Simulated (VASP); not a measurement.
# States at the faces of BAs(110)

A slab of BAs with (110) faces, 18 atoms in 9 layers, relaxed. Computed with PBEsol in VASP (a plane-wave cutoff of 360 eV and 7 × 5 × 1 k-points). The map gives the density of states of the atoms at each height, an atom.

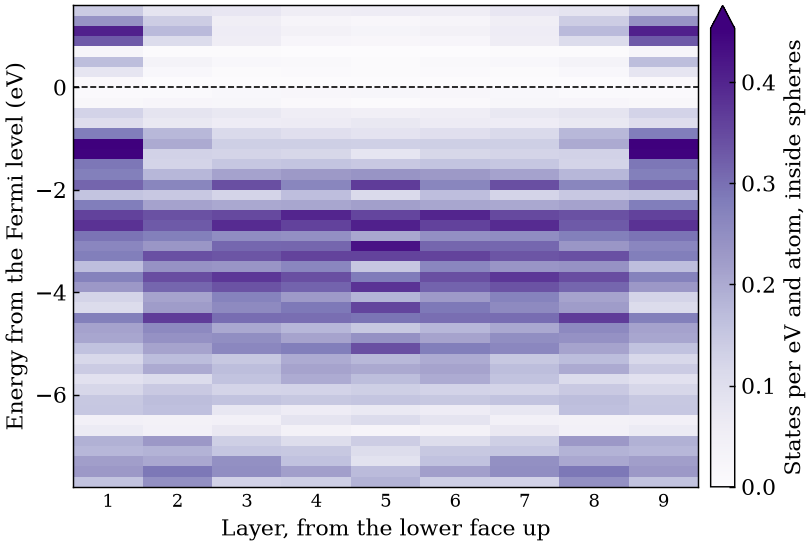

The slab's gap is 0.18 eV, that of the bulk crystal 1.09 eV in the same calculation: the faces bring states into the gap. PBEsol gaps are as a rule too small.

Cost of the run (VASP, SCF and bands, PBEsol, BAs, 18 atoms, k-mesh 7×5×1, cutoff 360 eV): 60 s of wall time on 4 MPI ranks of Intel Xeon 6975P-C (Granite Rapids), shared host.
